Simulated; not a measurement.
# States across Al/LiH/Os

The density of states of Al/LiH/Os, layer by layer along the current (PBE). Dotted lines bound the barrier, the dashed one is the Fermi level; the scale's end colour stands for higher values too. The parts are Al fcc (111), LiH rock salt (111) and Os hcp (0001). To fit on one net, parts of the stack are strained in the plane by up to 3.1 %. Spin–orbit coupling is left out. The barrier's end planes leave it with Li₄H₅ in the cell rather than whole units of LiH. The stack stands between vacuum, so its outermost layers are free surfaces.

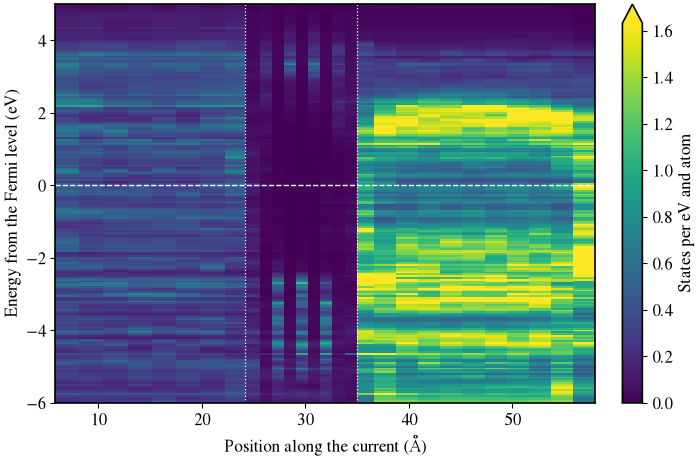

Within 0.15 eV of the Fermi level the layers inside the left electrode have 0.31 to 0.45 states per eV and atom and those inside the right one 0.58 to 0.85; the barrier's first layer has 0.16 (H), its last one 0.040 (H), and those between them 0.0044 to 0.035 (Li) and 0.0078 to 0.027 (H). States of a metal reach a little way into an insulator beside it; here few of them are left in the middle.

Values given without a source come from calculations.

Measured cost: 1.9 min on 4 threads of Arm Neoverse V1, shared host (SCF, transmission and DOS, PBE, Li4Al8H5Os11, 28 atoms, k-mesh 12×12×1, cutoff 420 eV).
